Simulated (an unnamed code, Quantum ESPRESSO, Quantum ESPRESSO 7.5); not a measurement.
**Ballistic transmission: Li chain with one atom pushed 0.5 Å aside at constant bond length**

Aim: the zero-bias transmission with pwcond for this junction: Li chain with one atom pushed 0.5 Å aside at constant bond length.

Program: Quantum ESPRESSO 7.5. Level of theory: plane-wave DFT, PBE, GBRV ultrasoft pseudopotentials (cross-check by the unnamed code with PAW datasets). Results are calculated unless marked as measured.

## Step 1: Set-up

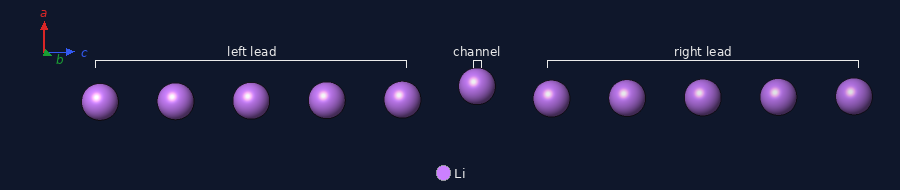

The cell as given, from the side, with the c axis across the page (lithium purple).

The cell holds 11 atoms: 11 Li. Its edges and angles: a = 7.500 Å, b = 7.500 Å, c = 32.365 Å, α = 90.0°, β = 90.0°, γ = 90.0°. Regions: left lead, 5 atoms (5 Li); channel, 1 atom (1 Li); right lead, 5 atoms (5 Li). Vacuum lies along a and b. The structure is stacked along c, and the current runs across the ab planes.

## Step 2: Self-consistent run

One periodic cell holds a stretch of lead, the junction and more lead; the atoms stay as built.

Input file scf.in:

```
&control
  prefix = 'scf'
  outdir = './out'
  pseudo_dir = './pseudo'
  calculation = 'scf'
  tprnfor = .true.
/
&system
  ibrav = 0
  nat = 11
  ntyp = 1
  ecutwfc = 34
  ecutrho = 170
  occupations = 'smearing'
  smearing = 'mv'
  degauss = 0.01
/
&electrons
  conv_thr = 1e-07
  mixing_beta = 0.25
  electron_maxstep = 120
  mixing_mode = 'local-TF'
/
ATOMIC_SPECIES
  Li  6.9400  li_pbe_v1.4.uspp.F.UPF
CELL_PARAMETERS angstrom
  7.50000000000000 0.00000000000000 0.00000000000000
  0.00000000000000 7.50000000000000 0.00000000000000
  0.00000000000000 0.00000000000000 32.36463670404265
ATOMIC_POSITIONS crystal
  Li  0.500000000000 0.500000000000 0.000000000000
  Li  0.500000000000 0.500000000000 0.091148868037
  Li  0.500000000000 0.500000000000 0.182297736074
  Li  0.500000000000 0.500000000000 0.273446604111
  Li  0.500000000000 0.500000000000 0.364595472148
  Li  0.566666667000 0.500000000000 0.454425565982
  Li  0.500000000000 0.500000000000 0.544255659815
  Li  0.500000000000 0.500000000000 0.635404527852
  Li  0.500000000000 0.500000000000 0.726553395889
  Li  0.500000000000 0.500000000000 0.817702263926
  Li  0.500000000000 0.500000000000 0.908851131963
K_POINTS automatic
  1 1 3 0 0 0
```

Started as:

```bash
> OMP_NUM_THREADS=1 mpirun -n 2 pw.x -nk 1 -in scf.in > scf.out
```

What it wrote:

```text
Program PWSCF v.7.5 starts
[citation notice left out]

     Parallel version (MPI & OpenMP), running on       2 processor cores
     Number of MPI processes:                 2
     Threads/MPI process:                     1

     MPI processes distributed on     1 nodes
[...]
Current dimensions of program PWSCF are:
     Max number of different atomic species (ntypx) = 10
     Max number of k-points (npk) =  40000
     Max angular momentum in pseudopotentials (lmaxx) =  4
     Message from routine setup:
     using ibrav=0 with symmetry is DISCOURAGED, use correct ibrav instead

     R & G space division:  proc/nbgrp/npool/nimage =       2
     Subspace diagonalization in iterative solution of the eigenvalue problem:
     a serial algorithm will be used

     Parallelization info
     --------------------
     sticks:   dense  smooth     PW     G-vecs:    dense   smooth      PW
     Min        1354    1088    276               229956   164560   20940
     Max        1355    1089    277               229981   164571   20951
     Sum        2709    2177    553               459937   329131   41891

     Using Slab Decomposition

     bravais-lattice index     =            0
     lattice parameter (alat)  =      14.1729  a.u.
     unit-cell volume          =   12285.4159 (a.u.)^3
     number of atoms/cell      =           11
     number of atomic types    =            1
     number of electrons       =        33.00
     number of Kohn-Sham states=           21
     kinetic-energy cutoff     =      34.0000  Ry
     charge density cutoff     =     170.0000  Ry
     scf convergence threshold =      1.0E-07
     mixing beta               =       0.2500
     number of iterations used =            8  local-TF  mixing
     Exchange-correlation=  SLA  PW   PBX  PBC
                           (   1   4   3   4   0   0   0)

     celldm(1)=  14.172946  celldm(2)=   0.000000  celldm(3)=   0.000000
     celldm(4)=   0.000000  celldm(5)=   0.000000  celldm(6)=   0.000000

     crystal axes: (cart. coord. in units of alat)
               a(1) = (   1.000000   0.000000   0.000000 )
               a(2) = (   0.000000   1.000000   0.000000 )
               a(3) = (   0.000000   0.000000   4.315285 )

     reciprocal axes: (cart. coord. in units 2 pi/alat)
               b(1) = (  1.000000  0.000000  0.000000 )
               b(2) = (  0.000000  1.000000  0.000000 )
               b(3) = (  0.000000  0.000000  0.231734 )

     PseudoPot. # 1 for Li read from file:
     ./pseudo/li_pbe_v1.4.uspp.F.UPF
     Pseudo is Ultrasoft, Zval =  3.0
     Generated by new atomic code, or converted to UPF format
     Using radial grid of  751 points,  5 beta functions with:
                l(1) =   0
                l(2) =   0
                l(3) =   0
                l(4) =   1
                l(5) =   1
     Q(r) pseudized with 10 coefficients,  rinner =    1.150   1.150   1.150

     atomic species   valence    mass     pseudopotential
     Li                3.00     6.94000     Li( 1.00)

      2 Sym. Ops. (no inversion) found

   Cartesian axes

     site n.     atom                  positions (alat units)
         1        Li     tau(   1) = (   0.5000000   0.5000000   0.0000000  )
         2        Li     tau(   2) = (   0.5000000   0.5000000   0.3933333  )
         3        Li     tau(   3) = (   0.5000000   0.5000000   0.7866667  )
         4        Li     tau(   4) = (   0.5000000   0.5000000   1.1800000  )
         5        Li     tau(   5) = (   0.5000000   0.5000000   1.5733333  )
         6        Li     tau(   6) = (   0.5666667   0.5000000   1.9609758  )
         7        Li     tau(   7) = (   0.5000000   0.5000000   2.3486182  )
         8        Li     tau(   8) = (   0.5000000   0.5000000   2.7419516  )
         9        Li     tau(   9) = (   0.5000000   0.5000000   3.1352849  )
        10        Li     tau(  10) = (   0.5000000   0.5000000   3.5286182  )
        11        Li     tau(  11) = (   0.5000000   0.5000000   3.9219516  )

     number of k points=     2  Marzari-Vanderbilt smearing, width (Ry)=  0.0100
                       cart. coord. in units 2pi/alat
        k(    1) = (   0.0000000   0.0000000   0.0000000), wk =   0.6666667
        k(    2) = (   0.0000000   0.0000000   0.0772448), wk =   1.3333333

     Dense  grid:   459937 G-vectors     FFT dimensions: (  60,  60, 256)

     Smooth grid:   329131 G-vectors     FFT dimensions: (  54,  54, 240)

     Estimated max dynamical RAM per process >     471.08 MB

     Estimated total dynamical RAM >     942.17 MB

     Initial potential from superposition of free atoms

     starting charge      28.0418, renormalised to      33.0000

     negative rho (up, down):  5.528E-06 0.000E+00
     Starting wfcs are   55 randomized atomic wfcs

     total cpu time spent up to now is        1.9 secs

     per-process dynamical memory:   136.4 Mb

     Self-consistent Calculation

     iteration #  1     ecut=    34.00 Ry     beta= 0.25
     Davidson diagonalization with overlap
     ethr =  1.00E-02,  avg # of iterations =  2.0

     negative rho (up, down):  1.134E-03 0.000E+00

     total cpu time spent up to now is        4.7 secs

     total energy              =    -159.43207101 Ry
     estimated scf accuracy    <       1.99134899 Ry

     iteration #  2     ecut=    34.00 Ry     beta= 0.25
[...]
negative rho (up, down):  6.049E-02 0.000E+00

[...]
total energy              =    -158.40757543 Ry
     estimated scf accuracy    <       1.47861603 Ry

     iteration #  3     ecut=    34.00 Ry     beta= 0.25
[...]
negative rho (up, down):  6.390E-02 0.000E+00

[...]
total energy              =    -158.38230062 Ry
     estimated scf accuracy    <       0.18052299 Ry

     iteration #  4     ecut=    34.00 Ry     beta= 0.25
[...]
negative rho (up, down):  2.376E-02 0.000E+00

[...]
total energy              =    -158.40464648 Ry
     estimated scf accuracy    <       0.06166896 Ry

     iteration #  5     ecut=    34.00 Ry     beta= 0.25
[...]
negative rho (up, down):  1.386E-02 0.000E+00

[...]
total energy              =    -158.40680415 Ry
     estimated scf accuracy    <       0.00725375 Ry

     iteration #  6     ecut=    34.00 Ry     beta= 0.25
[...]
negative rho (up, down):  1.011E-03 0.000E+00

[...]
total energy              =    -158.41275012 Ry
     estimated scf accuracy    <       0.00132008 Ry

     iteration #  7     ecut=    34.00 Ry     beta= 0.25
[...]
total energy              =    -158.41236043 Ry
     estimated scf accuracy    <       0.00166838 Ry

     iteration #  8     ecut=    34.00 Ry     beta= 0.25
[...]
total energy              =    -158.41234210 Ry
     estimated scf accuracy    <       0.00044159 Ry

     iteration #  9     ecut=    34.00 Ry     beta= 0.25
[...]
total energy              =    -158.41236925 Ry
     estimated scf accuracy    <       0.00034655 Ry

     iteration # 10     ecut=    34.00 Ry     beta= 0.25
[...]
total energy              =    -158.41240670 Ry
     estimated scf accuracy    <       0.00013743 Ry

     iteration # 11     ecut=    34.00 Ry     beta= 0.25
[...]
total energy              =    -158.41242322 Ry
     estimated scf accuracy    <       0.00009293 Ry

     iteration # 12     ecut=    34.00 Ry     beta= 0.25
[...]
total energy              =    -158.41242110 Ry
     estimated scf accuracy    <       0.00001902 Ry

     iteration # 13     ecut=    34.00 Ry     beta= 0.25
[...]
total energy              =    -158.41242804 Ry
     estimated scf accuracy    <       0.00000051 Ry

     iteration # 14     ecut=    34.00 Ry     beta= 0.25
[...]
c_bands:  1 eigenvalues not converged
     c_bands:  1 eigenvalues not converged
[...]
total energy              =    -158.41242796 Ry
     estimated scf accuracy    <       0.00000019 Ry

     iteration # 15     ecut=    34.00 Ry     beta= 0.25
[...]
total energy              =    -158.41243171 Ry
     estimated scf accuracy    <       0.00000058 Ry

     iteration # 16     ecut=    34.00 Ry     beta= 0.25
[...]
total energy              =    -158.41243500 Ry
     estimated scf accuracy    <       0.00000146 Ry

     iteration # 17     ecut=    34.00 Ry     beta= 0.25
[...]
total energy              =    -158.41243499 Ry
     estimated scf accuracy    <       0.00000057 Ry

     iteration # 18     ecut=    34.00 Ry     beta= 0.25
[...]
total energy              =    -158.41243496 Ry
     estimated scf accuracy    <       0.00000034 Ry

     iteration # 19     ecut=    34.00 Ry     beta= 0.25
[...]
End of self-consistent calculation

          k = 0.0000 0.0000 0.0000 ( 41097 PWs)   bands (ev):

   -50.7845 -50.7778 -50.7766 -50.7734 -50.7726 -50.7715 -50.7694 -50.7672
   -50.7662 -50.7654 -50.7651  -3.5837  -3.4784  -3.4721  -3.1589  -3.1564
    -2.6545  -2.6518  -2.0285  -2.0203  -1.4717

          k = 0.0000 0.0000 0.0772 ( 41102 PWs)   bands (ev):

   -50.7845 -50.7778 -50.7766 -50.7734 -50.7726 -50.7715 -50.7694 -50.7672
   -50.7662 -50.7654 -50.7652  -3.5719  -3.5348  -3.3920  -3.2859  -3.0084
    -2.8396  -2.4520  -2.2404  -1.8136  -1.6225

     the Fermi energy is    -2.7951 ev

!    total energy              =    -158.41243503 Ry
     estimated scf accuracy    <       0.00000003 Ry
     smearing contrib. (-TS)   =       0.00022546 Ry
     internal energy E=F+TS    =    -158.41266049 Ry

     The total energy is F=E-TS. E is the sum of the following terms:
     one-electron contribution =    -171.21825382 Ry
     hartree contribution      =      66.31586839 Ry
     xc contribution           =     -35.95641174 Ry
     ewald contribution        =     -17.55386332 Ry

     convergence has been achieved in  19 iterations

     Forces acting on atoms (cartesian axes, Ry/au):

     atom    1 type  1   force =    -0.00000023    0.00000000   -0.00000741
     atom    2 type  1   force =    -0.00000208    0.00000000    0.00004772
     atom    3 type  1   force =    -0.00005383    0.00000000   -0.00007217
     atom    4 type  1   force =     0.00051613    0.00000000    0.00003472
     atom    5 type  1   force =    -0.00218445    0.00000000    0.00054727
     atom    6 type  1   force =     0.00345038    0.00000000    0.00004399
     atom    7 type  1   force =    -0.00218508    0.00000000   -0.00045696
     atom    8 type  1   force =     0.00051533    0.00000000   -0.00011292
     atom    9 type  1   force =    -0.00005317    0.00000000   -0.00000745
     atom   10 type  1   force =    -0.00000246    0.00000000    0.00005212
     atom   11 type  1   force =    -0.00000054    0.00000000   -0.00006892

     Total force =     0.004746     Total SCF correction =     0.000090

[...]
=------------------------------------------------------------------------------=
   JOB DONE.
=------------------------------------------------------------------------------=
```

Wall time 51 s (2 MPI ranks of Arm Neoverse V2, shared host); peak memory 0.82 GiB; 1.7 min of CPU time.

Read from the output:

* free energy: -2155.3110 eV
* Fermi energy: -2.795 eV

The program's own clock; routines nest. Time by routine:

| routine | wall time (s) | calls |
| --- | --- | --- |
| PWSCF | 50.54 | 1 |
| electrons | 47.93 | 1 |
| c_bands | 22.02 | 19 |
| cegterg | 21.31 | 38 |
| h_psi | 18.21 | 170 |
| fftw | 16.92 | 4836 |
| vloc_psi | 15.08 | 170 |
| mix_rho | 11.44 | 19 |
| sum_band | 7.84 | 19 |
| ffts | 6.93 | 1401 |
| newd | 3.86 | 20 |
| v_of_rho | 2.86 | 20 |
| calbec | 2.23 | 216 |
| init_run | 1.87 | 1 |

The run needed 19 iterations to bring the estimated error under 1e-07 Ry; the largest force on any atom, held or free, is 0.09 eV/Å.

(Continued in part 2 of 4.)

[Logs are printed without paths, hosts, clocks, repeated set-up lines and the standing remarks that a program may print on its own settings, such as how far it seeks lower states.]

[Hosts, paths, dates, database ids (printed as entryN), source tags and the programs' standing remarks are cut or masked in the printed files.]

[Maps of the electrostatic potential energy from the unnamed code leave out the sawtooth potential of an applied field or a dipole correction, so their vacuum need not be flat; planar profiles and work functions include it.]
